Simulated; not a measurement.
# interstitial Li in Li: molecular dynamics

Purpose: to see whether the interstitial stays in its void or moves on. The start is relaxed first. Runs: 200 steps of 1 fs under a Nosé-Hoover thermostat at 2400 K; 300 steps of 1.5 fs under a Nosé-Hoover thermostat at 1680 K. The host cell (bcc) has 16 atoms; the extra atom is the last.

All numbers below are computed with an electronic-structure code (DFT PBE, plane waves, PAW, scalar-relativistic, no spin polarisation).

**1. The starting structure**

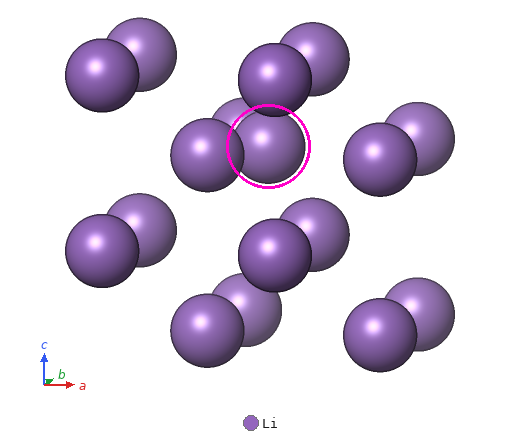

The starting structure, seen slightly off an axis (lithium purple). Each atom of the cell is drawn once, at one copy chosen for all pictures, so bonds across the cell's faces may be missing. Ringed: Li17.

The coordinates stand in the first input below.

**2. Relaxing the start**

Contents of input.yaml:

```yaml
crystal:
  lattice:
    - [6.98, 0.0, 0.0]
    - [0.0, 6.98, 0.0]
    - [0.0, 0.0, 6.98]
  atoms:
    - { symbol: Li, position: [0.0, 0.0, 0.0] }
    - { symbol: Li, position: [0.5, 0.0, 0.0] }
    - { symbol: Li, position: [0.0, 0.5, 0.0] }
    - { symbol: Li, position: [0.0, 0.0, 0.5] }
    - { symbol: Li, position: [0.25, 0.25, 0.25] }
    - { symbol: Li, position: [0.5, 0.5, 0.0] }
    - { symbol: Li, position: [0.5, 0.0, 0.5] }
    - { symbol: Li, position: [0.75, 0.25, 0.25] }
    - { symbol: Li, position: [0.0, 0.5, 0.5] }
    - { symbol: Li, position: [0.25, 0.75, 0.25] }
    - { symbol: Li, position: [0.25, 0.25, 0.75] }
    - { symbol: Li, position: [0.5, 0.5, 0.5] }
    - { symbol: Li, position: [0.75, 0.75, 0.25] }
    - { symbol: Li, position: [0.75, 0.25, 0.75] }
    - { symbol: Li, position: [0.25, 0.75, 0.75] }
    - { symbol: Li, position: [0.75, 0.75, 0.75] }
    - { symbol: Li, position: [0.3730905, -0.0054946, 0.2484374] }
basis:
  ecutwfc: 420.0
kpoints:
  mp_grid: { grid: [2, 2, 2] }
hamiltonian:
  xc: pbe
scf:
  occupations: { method: fermi_dirac, width: 0.05 }
  lower_state_search: "off"
relax:
  f_tol: 0.08
  max_steps: 25
  adjacent_minimum: "off"
```

Launch:

```
$ dft run input.yaml --threads 1 --pin off --max-ram 3072MiB --backend cpu --events-out ev --progress --plain --runs-dir out
```

The log of the run, cut to the lines that bear on the results:

```text
Warning: RAYON_NUM_THREADS=1 ignored (pool sized by the plan → 1); use --threads N
[...]
Pseudopotentials: kind: paw
Pseudopotential: Li, paw, valence charge 3, recommended cutoff 420 eV (normal), Li.paw
Functional definition: PBE
[...]
Crystal: 17 atoms, lattice volume = 340.068 Å³
Basis set: ecut = 420 eV, 6667 PW (Γ), exchange–correlation on 96×96×96 points (8 copies of the dense FFT grid, shifted against one another)
Bands: 43, of which v1, the nominal top of the filled ones, is band 26 counted from 1 (25 counted from 0)
Symmetry: 1 space group operations
Space group: P1 (ITA 1), of the structure as read, at distance tolerance 7.0e-5 Å
k-points: 8
[...]
SCF iter   1: F=—  HF=-3477.109193 eV  |F-HF|=—  |Δ(HF+E_count)|=         —  Δρ=1.72e-3  dr2=3.12e-2  ethr=1.77e-3  ⟨swp⟩=11.0  Hψ=2004  notcnv=0  defer=35
[...]
relax step   1: F+E_penalty+E_count = -3477.10273373 eV  Δ(F+E_penalty+E_count) = +0.000e0 eV  max|allowed force component| = 1.642e0 eV/Å  Δτ_max = 0.0000 Å  (6 SCF iters, dr2 threshold 1.00e-4 eV, accepted)
[...]
relax step   4: F+E_penalty+E_count = -3478.63566312 eV  Δ(F+E_penalty+E_count) = -1.581e-1 eV  max|allowed force component| = 9.636e-2 eV/Å  Δτ_max = 0.2000 Å  (7 SCF iters, dr2 threshold 8.94e-6 eV, accepted)
[...]
relax step   5: F+E_penalty+E_count = -3478.67776455 eV  Δ(F+E_penalty+E_count) = -4.210e-2 eV  max|allowed force component| = 4.652e-2 eV/Å  Δτ_max = 0.2000 Å  (7 SCF iters, accepted)
[...]
SCF iter   3: F=—  HF=-3478.706929 eV  |F-HF|=—  |Δ(HF+E_count)|=   3.02e-3  Δρ=2.63e-4  dr2=7.18e-4  ethr=4.34e-5  ⟨swp⟩=1.5  Hψ=287  notcnv=0  defer=53
```

**3. More of the same log: start relaxed**

The log, continued:

```text
SCF iter   4: F=—  HF=-3478.706824 eV  |F-HF|=—  |Δ(HF+E_count)|=   1.05e-4  Δρ=5.43e-5  dr2=2.96e-5  ethr=1.41e-6  ⟨swp⟩=2.0  Hψ=347  notcnv=0  defer=53
SCF iter   5: F=—  HF=-3478.706852 eV  |F-HF|=—  |Δ(HF+E_count)|=   2.85e-5  Δρ=1.31e-5  dr2=1.38e-6  ethr=5.80e-8  ⟨swp⟩=2.0  Hψ=370  notcnv=0  defer=55
SCF iter   6: F=—  HF=-3478.706852 eV  |F-HF|=—  |Δ(HF+E_count)|=   1.14e-7  Δρ=2.45e-6  dr2=1.19e-7  ethr=1.96e-10  ⟨swp⟩=3.4  Hψ=805  notcnv=0
SCF iter   7: F=-3478.706852 eV  HF=-3478.706852 eV  |F-HF|=1.05e-9  |Δ(HF+E_count)|=   1.47e-8  Δρ=4.52e-7  dr2=2.23e-9  ethr=1.96e-10  ⟨swp⟩=3.0  Hψ=667  notcnv=0
SCF 6 converged in 7 iterations: F = -3478.706852 eV  dr2 = 2.23e-9
relax step   6: F+E_penalty+E_count = -3478.70685232 eV  Δ(F+E_penalty+E_count) = -2.909e-2 eV  max|allowed force component| = 6.017e-2 eV/Å  Δτ_max = 0.1960 Å  (7 SCF iters, accepted)
SCF iter   1: F=—  HF=-3478.748841 eV  |F-HF|=—  |Δ(HF+E_count)|=         —  Δρ=1.94e-3  dr2=9.45e-2  ethr=2.07e-3  ⟨swp⟩=4.2  Hψ=894  notcnv=0  defer=43
preconditioner: auto → Kerker (q_TF=auto, 1.989 Å⁻¹)  [metal: Δε(μ)=0.046 eV  Ē_g=4.016 eV  σ=0.050 eV  W_gap=0.22  n_scr=32 (ndim 8)  ℏωp=8.3 eV  f_vac=0.000  D(μ)=10.42/eV (n_scr^D=80)]
SCF iter   2: F=—  HF=-3478.738667 eV  |F-HF|=—  |Δ(HF+E_count)|=   1.02e-2  Δρ=1.05e-3  dr2=2.50e-2  ethr=1.85e-4  ⟨swp⟩=1.0  Hψ=408  notcnv=0  defer=61
SCF iter   3: F=—  HF=-3478.735043 eV  |F-HF|=—  |Δ(HF+E_count)|=   3.62e-3  Δρ=1.87e-4  dr2=3.20e-4  ethr=4.90e-5  ⟨swp⟩=1.6  Hψ=292  notcnv=0  defer=61
SCF iter   4: F=—  HF=-3478.735020 eV  |F-HF|=—  |Δ(HF+E_count)|=   2.37e-5  Δρ=7.76e-5  dr2=4.67e-5  ethr=6.28e-7  ⟨swp⟩=1.8  Hψ=300  notcnv=0  defer=61
SCF iter   5: F=—  HF=-3478.735128 eV  |F-HF|=—  |Δ(HF+E_count)|=   1.09e-4  Δρ=1.31e-5  dr2=1.48e-6  ethr=9.15e-8  ⟨swp⟩=2.0  Hψ=340  notcnv=0  defer=61
SCF iter   6: F=-3478.735128 eV  HF=-3478.735128 eV  |F-HF|=3.17e-8  |Δ(HF+E_count)|=   1.04e-7  Δρ=2.41e-6  dr2=6.40e-8  ethr=1.96e-10  ⟨swp⟩=3.5  Hψ=815  notcnv=0
SCF 7 converged in 6 iterations: F = -3478.735128 eV  dr2 = 6.40e-8
relax step   7: F+E_penalty+E_count = -3478.73512813 eV  Δ(F+E_penalty+E_count) = -2.828e-2 eV  max|allowed force component| = 7.343e-2 eV/Å  Δτ_max = 0.1933 Å  (6 SCF iters, accepted)
SCF iter   1: F=—  HF=-3478.800334 eV  |F-HF|=—  |Δ(HF+E_count)|=         —  Δρ=2.59e-3  dr2=1.97e-1  ethr=2.35e-3  ⟨swp⟩=4.1  Hψ=889  notcnv=0  defer=39
preconditioner: auto → Kerker (q_TF=auto, 1.989 Å⁻¹)  [metal: Δε(μ)=0.041 eV  Ē_g=4.019 eV  σ=0.050 eV  W_gap=0.20  n_scr=32 (ndim 8)  ℏωp=8.3 eV  f_vac=0.000  D(μ)=10.31/eV (n_scr^D=80)]
SCF iter   2: F=—  HF=-3478.779205 eV  |F-HF|=—  |Δ(HF+E_count)|=   2.11e-2  Δρ=1.42e-3  dr2=5.57e-2  ethr=3.86e-4  ⟨swp⟩=1.0  Hψ=408  notcnv=0  defer=51
SCF iter   3: F=—  HF=-3478.771070 eV  |F-HF|=—  |Δ(HF+E_count)|=   8.13e-3  Δρ=2.30e-4  dr2=5.15e-4  ethr=1.09e-4  ⟨swp⟩=1.6  Hψ=299  notcnv=0  defer=52
SCF iter   4: F=—  HF=-3478.771015 eV  |F-HF|=—  |Δ(HF+E_count)|=   5.57e-5  Δρ=7.59e-5  dr2=6.50e-5  ethr=1.01e-6  ⟨swp⟩=1.8  Hψ=310  notcnv=0  defer=52
SCF iter   5: F=—  HF=-3478.771014 eV  |F-HF|=—  |Δ(HF+E_count)|=   2.93e-7  Δρ=1.45e-5  dr2=1.68e-6  ethr=1.27e-7  ⟨swp⟩=1.9  Hψ=317  notcnv=0  defer=56
SCF iter   6: F=—  HF=-3478.771014 eV  |F-HF|=—  |Δ(HF+E_count)|=   1.20e-7  Δρ=3.61e-6  dr2=1.45e-7  ethr=1.96e-10  ⟨swp⟩=3.9  Hψ=836  notcnv=0
SCF iter   7: F=-3478.771014 eV  HF=-3478.771014 eV  |F-HF|=3.89e-9  |Δ(HF+E_count)|=   2.33e-8  Δρ=7.05e-7  dr2=6.54e-9  ethr=1.96e-10  ⟨swp⟩=3.0  Hψ=789  notcnv=0
SCF 8 converged in 7 iterations: F = -3478.771014 eV  dr2 = 6.54e-9
relax step   8: F+E_penalty+E_count = -3478.77101418 eV  Δ(F+E_penalty+E_count) = -3.589e-2 eV  max|allowed force component| = 9.081e-2 eV/Å  Δτ_max = 0.1950 Å  (7 SCF iters, accepted)
iter 1 solved again at ethr=3.40e-4 eV; its pass at ethr=3.10e-3 eV (dr2=1.74e-1 eV) is discarded
SCF iter   1: F=—  HF=-3478.843957 eV  |F-HF|=—  |Δ(HF+E_count)|=         —  Δρ=2.46e-3  dr2=1.78e-1  ethr=3.40e-4  ⟨swp⟩=1.0  Hψ=1309  notcnv=0  defer=46
preconditioner: auto → Kerker (q_TF=auto, 1.989 Å⁻¹)  [metal: Δε(μ)=0.055 eV  Ē_g=4.014 eV  σ=0.050 eV  W_gap=0.27  n_scr=32 (ndim 8)  ℏωp=8.3 eV  f_vac=0.000  D(μ)=8.47/eV (n_scr^D=56)]
SCF iter   2: F=—  HF=-3478.824537 eV  |F-HF|=—  |Δ(HF+E_count)|=   1.94e-2  Δρ=1.36e-3  dr2=5.01e-2  ethr=3.40e-4  ⟨swp⟩=1.0  Hψ=282  notcnv=0  defer=46
SCF iter   3: F=—  HF=-3478.817016 eV  |F-HF|=—  |Δ(HF+E_count)|=   7.52e-3  Δρ=2.45e-4  dr2=5.65e-4  ethr=9.83e-5  ⟨swp⟩=1.8  Hψ=299  notcnv=0  defer=48
SCF iter   4: F=—  HF=-3478.816889 eV  |F-HF|=—  |Δ(HF+E_count)|=   1.28e-4  Δρ=5.29e-5  dr2=2.21e-5  ethr=1.11e-6  ⟨swp⟩=1.9  Hψ=342  notcnv=0  defer=57
SCF iter   5: F=-3478.816886 eV  HF=-3478.816886 eV  |F-HF|=5.73e-7  |Δ(HF+E_count)|=   2.33e-6  Δρ=1.11e-5  dr2=1.33e-6  ethr=1.62e-8  ⟨swp⟩=3.2  Hψ=803  notcnv=0
SCF 9 converged in 5 iterations: F = -3478.816886 eV  dr2 = 1.33e-6
relax step   9: F+E_penalty+E_count = -3478.81688581 eV  Δ(F+E_penalty+E_count) = -4.587e-2 eV  max|allowed force component| = 5.413e-2 eV/Å  Δτ_max = 0.1944 Å  (5 SCF iters, dr2 threshold 8.25e-6 eV, accepted)
iter 1 solved again at ethr=2.65e-9 eV; its pass at ethr=3.10e-3 eV (dr2=1.35e-6 eV) is discarded
SCF iter   1: F=—  HF=-3478.816978 eV  |F-HF|=—  |Δ(HF+E_count)|=         —  Δρ=1.12e-5  dr2=1.35e-6  ethr=2.65e-9  ⟨swp⟩=1.2  Hψ=882  notcnv=0  defer=62
preconditioner: auto → Kerker (q_TF=auto, 1.989 Å⁻¹)  [metal: Δε(μ)=0.056 eV  Ē_g=4.014 eV  σ=0.050 eV  W_gap=0.26  n_scr=32 (ndim 8)  ℏωp=8.3 eV  f_vac=0.000  D(μ)=9.01/eV (n_scr^D=56)]
SCF iter   2: F=—  HF=-3478.816886 eV  |F-HF|=—  |Δ(HF+E_count)|=   9.17e-5  Δρ=7.65e-6  dr2=5.67e-7  ethr=2.65e-9  ⟨swp⟩=2.0  Hψ=496  notcnv=0  defer=62
SCF iter   3: F=-3478.816886 eV  HF=-3478.816886 eV  |F-HF|=8.78e-10  |Δ(HF+E_count)|=   7.68e-8  Δρ=1.72e-6  dr2=1.89e-8  ethr=1.96e-10  ⟨swp⟩=2.0  Hψ=872  notcnv=0
SCF 10 converged in 3 iterations: F = -3478.816886 eV  dr2 = 1.89e-8
relax step  10: F+E_penalty+E_count = -3478.81688620 eV  Δ(F+E_penalty+E_count) = -3.891e-7 eV  max|allowed force component| = 5.428e-2 eV/Å  Δτ_max = 0.0000 Å  (3 SCF iters, accepted)
SCF converged after 3 iterations
Free energy (F): -3478.816886 eV
Harris-Foulkes:  -3478.816886 eV  (|F-HF|=8.78e-10)
Internal energy: -3478.741461 eV  (E = F + TS)
E sigma→0 (E₀):  -3478.779174 eV
Entropy (-TS):   -0.075425 eV (-4.437 meV/atom)
Fermi energy:    0.865807 eV
--- Per-component energies (eV) ---
  E_band       = -1552.173644
  E_kinetic    = 361.803488
  E_local      = -2256.368637  (includes V_loc(G=0)·N_el)
  E_nonlocal   = -564.962725
  E_hartree    = 671.585649
  E_xc         = -171.637635
  E_vxc        = -220.964493  (∫ρ·V_xc dr)
  E_paw        = -357.255321  (= ΣΔE_a)
  E_vpaw       = -214.853020  (= ΣTr[D̂ρ^β])
  E_aug_tail   = 0.000171  (compensation charges beyond the density's cutoff)
  E_ewald      = -1161.906452
  E_smearing   = -0.075425  (= −TS)
  E_closure    = -0.000000  (closes the sum)
  Σ components = -3478.816886   (vs F -3478.816886, Δ=0.00e0)
--- Forces (eV/Å), atoms counted from 1 ---
  atom   1  Li    -0.01715197     0.02522046     0.02186318
  atom   2  Li     0.02071573    -0.00250855    -0.00230636
  atom   3  Li    -0.01591764     0.02345595     0.00756719
  atom   4  Li     0.03024817    -0.01795120    -0.01849797
  atom   5  Li    -0.02903304    -0.00609145     0.00413901
  atom   6  Li     0.02424152    -0.01172258    -0.01500290
  atom   7  Li    -0.05428242    -0.01998723     0.01660819
  atom   8  Li     0.00396742    -0.00317829     0.01339451
  atom   9  Li     0.02208920    -0.00879117     0.01033865
  atom  10  Li     0.04465033     0.02437686     0.02208318
  atom  11  Li    -0.01087869    -0.00580255     0.01424109
  atom  12  Li     0.00088127     0.01467996     0.01550872
  atom  13  Li     0.01241062     0.01521445     0.00181567
  atom  14  Li     0.01389884    -0.04330193    -0.03736888
  atom  15  Li    -0.03301205    -0.00476100    -0.00920313
  atom  16  Li     0.00078408     0.00328546    -0.00535684
  atom  17  Li    -0.01361288     0.01785957    -0.03982567
  max |Σ_I F_I| component: 3.23e-6 eV/Å
--- Relaxed structure (10 steps of the walk, 10 accepted, 0 SCFs on fresh bases) ---
  F+E_penalty+E_count = -3478.81688620 eV   max|allowed force component| = 5.428e-2 eV/Å
  atoms:
    - { symbol: Li, position: [-0.0015349379349881322, 0.026518284574295562, 0.009719231599665574] }
    - { symbol: Li, position: [0.6051612538245466, 0.04025734623023511, -0.04427840276248311] }
    - { symbol: Li, position: [-0.004416111085741165, 0.45752279057691203, -0.02535739008153705] }
    - { symbol: Li, position: [0.006104039520338457, 0.021059504557138963, 0.5020515818395428] }
    - { symbol: Li, position: [0.28719824460654636, 0.26941229109427345, 0.24978935101102057] }
    - { symbol: Li, position: [0.4878757174546312, 0.5270998980105511, 0.003087295205805724] }
    - { symbol: Li, position: [0.5220711713985193, 0.007244711407522797, 0.5160600265982455] }
    - { symbol: Li, position: [0.745853034526414, 0.28962538417462314, 0.2704577656948164] }
    - { symbol: Li, position: [0.04114794182038275, 0.4419606149421842, 0.5586998617106241] }
    - { symbol: Li, position: [0.10199975102389813, 0.6640449056513088, 0.2771830601480212] }
    - { symbol: Li, position: [0.29073923577114896, 0.22734588938617292, 0.7826836836671714] }
    - { symbol: Li, position: [0.45674350823597576, 0.555553054343621, 0.49364735824816125] }
    - { symbol: Li, position: [0.7347868751811268, 0.7464146370920701, 0.25371517585583836] }
    - { symbol: Li, position: [0.7082924155084581, 0.3178424231287442, 0.7116098618067501] }
    - { symbol: Li, position: [0.2525844521484817, 0.7732669070698838, 0.7753410931203419] }
    - { symbol: Li, position: [0.7829823754202329, 0.7389143734369381, 0.7354400162008924] }
    - { symbol: Li, position: [0.3555015325800282, -0.1095776156764753, 0.17858783013712243] }
```

Run time: 33 s. Hardware: 1 thread of Arm Neoverse V2, shared host; peak memory 0.45 GiB.

Relaxation path:

| step | energy from step 1 (eV/cell) | largest force component (eV/Å) |
| --- | --- | --- |
| 1 | 0.0000 | 1.6417 |
| 2 | -0.9129 | 0.9436 |
| 3 | -1.3748 | 0.2987 |
| 4 | -1.5329 | 0.0964 |
| 5 | -1.5750 | 0.0465 |
| 6 | -1.6041 | 0.0602 |
| 7 | -1.6324 | 0.0734 |
| 8 | -1.6683 | 0.0908 |
| 9 | -1.7142 | 0.0541 |
| 10 | -1.7142 | 0.0543 |

Step 1 is the start. Step 10 solves the same geometry again.

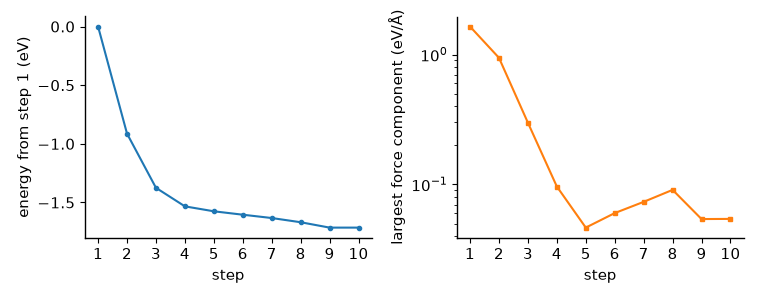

Energy and largest force along the relaxation.

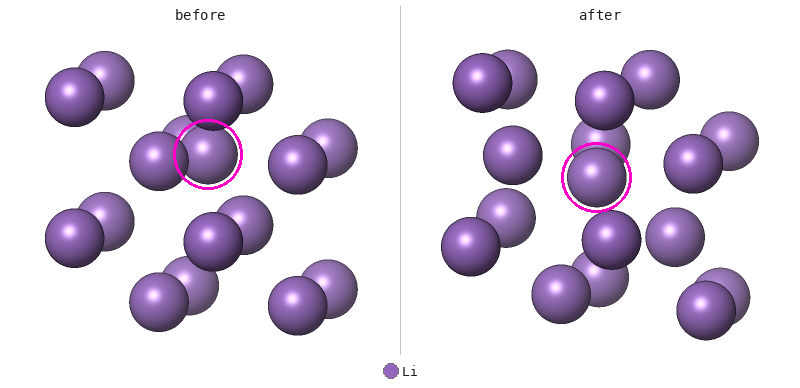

Before and after, at one scale. Each atom of the cell is drawn once, at one copy chosen for all pictures, so bonds across the cell's faces may be missing.

The atom that moved most is Li10, by 1.21 Å.

**4. Run 1**

200 steps of 1 fs under a Nosé-Hoover thermostat at 2400 K, from the relaxed start.

Contents of input.yaml:

```yaml
crystal:
  lattice:
    - [6.98, 0.0, 0.0]
    - [0.0, 6.98, 0.0]
    - [0.0, 0.0, 6.98]
  atoms:
    - { symbol: Li, position: [-0.00153494, 0.02651828, 0.00971923] }
    - { symbol: Li, position: [0.60516125, 0.04025735, -0.0442784] }
    - { symbol: Li, position: [-0.00441611, 0.45752279, -0.02535739] }
    - { symbol: Li, position: [0.00610404, 0.0210595, 0.50205158] }
    - { symbol: Li, position: [0.28719824, 0.26941229, 0.24978935] }
    - { symbol: Li, position: [0.48787572, 0.5270999, 0.0030873] }
    - { symbol: Li, position: [0.52207117, 0.00724471, 0.51606003] }
    - { symbol: Li, position: [0.74585303, 0.28962538, 0.27045777] }
    - { symbol: Li, position: [0.04114794, 0.44196061, 0.55869986] }
    - { symbol: Li, position: [0.10199975, 0.66404491, 0.27718306] }
    - { symbol: Li, position: [0.29073924, 0.22734589, 0.78268368] }
    - { symbol: Li, position: [0.45674351, 0.55555305, 0.49364736] }
    - { symbol: Li, position: [0.73478688, 0.74641464, 0.25371518] }
    - { symbol: Li, position: [0.70829242, 0.31784242, 0.71160986] }
    - { symbol: Li, position: [0.25258445, 0.77326691, 0.77534109] }
    - { symbol: Li, position: [0.78298238, 0.73891437, 0.73544002] }
    - { symbol: Li, position: [0.35550153, -0.10957762, 0.17858783] }
basis:
  ecutwfc: 420.0
kpoints:
  mp_grid: { grid: [2, 2, 2] }
hamiltonian:
  xc: pbe
scf:
  occupations: { method: fermi_dirac, width: 0.05 }
  lower_state_search: "off"
  max_iter: 64
md:
  timestep: 1
  n_steps: 200
  ensemble: nvt_nose_hoover
  temperature: 2400.0
  initial_velocities: zero
  seed: 875676
  nose_hoover: { tau: 100.0, chain_length: 1 }
```

Launch:

```
$ dft run input.yaml --threads 1 --pin off --max-ram 3072MiB --backend cpu --events-out ev --progress --plain --runs-dir out
```

The log of the run, cut to the lines that bear on the results:

```text
Warning: md: disabling space-group detection — thermal motion breaks the input geometry's symmetry, so no spatial operation reduces the k-mesh or symmetrises the density; time reversal is kept, so that k and −k are solved as one point where they differ and the mesh holds both, and exact [...]
Warning: RAYON_NUM_THREADS=1 ignored (pool sized by the plan → 1); use --threads N
[...]
[... 3 set-up lines as earlier in the session ...]
[...]
Crystal: 17 atoms, lattice volume = 340.068 Å³
[...]
md step    24: t =    24.00 fs  T =     3.8 K  F+E_penalty+E_count = -3478.82442802 eV  E_kin = 0.007773 eV  conserved = -3478.81688737 eV  (2 SCF iters)
[...]
md step    36: t =    36.00 fs  T =     7.6 K  F+E_penalty+E_count = -3478.83160308 eV  E_kin = 0.015803 eV  conserved = -3478.81688807 eV  (2 SCF iters)
[...]
md step    47: t =    47.00 fs  T =    11.9 K  F+E_penalty+E_count = -3478.83858188 eV  E_kin = 0.024633 eV  conserved = -3478.81688840 eV  (2 SCF iters)
md step    48: t =    48.00 fs  T =    12.3 K  F+E_penalty+E_count = -3478.83920847 eV  E_kin = 0.025497 eV  conserved = -3478.81688843 eV  (2 SCF iters)
```

**5. More of the same log: dynamics from the start**

The log, continued, cut to the lines that bear on the results:

```text
md step    49: t =    49.00 fs  T =    12.8 K  F+E_penalty+E_count = -3478.83983141 eV  E_kin = 0.026371 eV  conserved = -3478.81688845 eV  (2 SCF iters)
[...]
md step    67: t =    67.00 fs  T =    21.1 K  F+E_penalty+E_count = -3478.84971766 eV  E_kin = 0.043588 eV  conserved = -3478.81688908 eV  (2 SCF iters)
[...]
  atom   4  Li     0.04218555    -0.06982639     0.09675873
  atom   5  Li     0.01663176    -0.08480250     0.01319253
  atom   6  Li    -0.07488916    -0.18278665     0.14858734
  atom   7  Li    -0.01062205    -0.04118070    -0.07360025
  atom   8  Li     0.12340711     0.18748431     0.06582183
[...]
--- MD trajectory: 200 steps, t = 0.0 → 200.0 fs ---
  final state: T = 204.7 K   F+E_penalty+E_count = -3478.69581266 eV   E_kin = 0.423343 eV
  conserved energy: peak-to-peak 2.650e-5 eV (1.559e-6 eV/atom) over 200.0 fs
```

Run time: 6.8 min. Hardware: 1 thread of Arm Neoverse V2, shared host; peak memory 0.5 GiB.

(Continued in part 2 of 3.)
